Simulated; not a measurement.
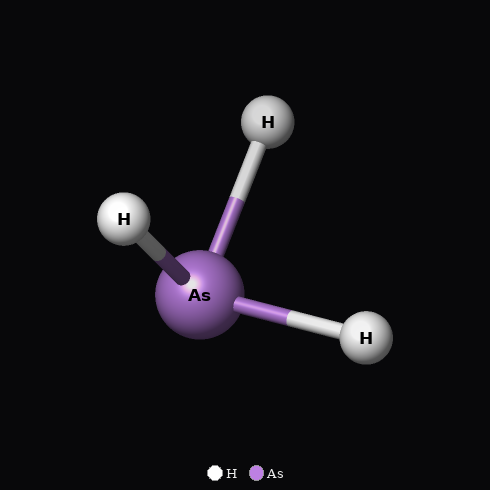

Computed geometry: PBE0-D4/def2-TZVP optimisation. Level of theory: RKS PBE0-D4/def2-TZVP.

Give the harmonic zero-point energy at this level.

57.6 kJ/mol.

Give the dipole moment at this level.

0.34 D.

Time and hardware: the PBE0-D4/def2-TZVP vibrational analysis behind this (4 atoms in its input) took 2.2 s of wall time on 8 threads of Arm Neoverse V2. The host was shared with other jobs. The program was a development build.
